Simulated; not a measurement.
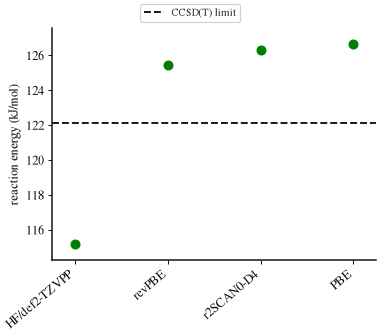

Electronic reaction energy of CH₃FGeO (C[O][Ge][F]) [singlet] + H₂ ([H][H]) → CH₄GeO (C[O][GeH]) [singlet] + HF (F) (SMILES in brackets) at several levels (functionals in def2-TZVPP unless a basis is named), isolated molecules at PBE0-D4 triple-zeta geometries, minima by their frequencies, no zero-point or thermal terms. The line is frozen-core CCSD(T) at the basis limit (MP2 extrapolated from triple and quadruple zeta, plus CCSD(T) less MP2 in a smaller set). No dispersion term is added to revPBE and PBE.

What range do the values span, the line included?

Answer. From 115.2 kJ/mol (HF/def2-TZVPP) to 126.6 kJ/mol (PBE).

Give the values.

Answer.
```tsv
level	kJ/mol	less CCSD(T) limit
HF/def2-TZVPP	115.2	−7.0
revPBE	125.4	3.3
r2SCAN0-D4	126.3	4.2
PBE	126.6	4.5
CCSD(T) limit	122.1	0.0
```

Caveats: no scalar relativity up to krypton; outer-core shells are correlated without core-valence functions, which makes the correlated values less sure; one conformer of each flexible molecule.
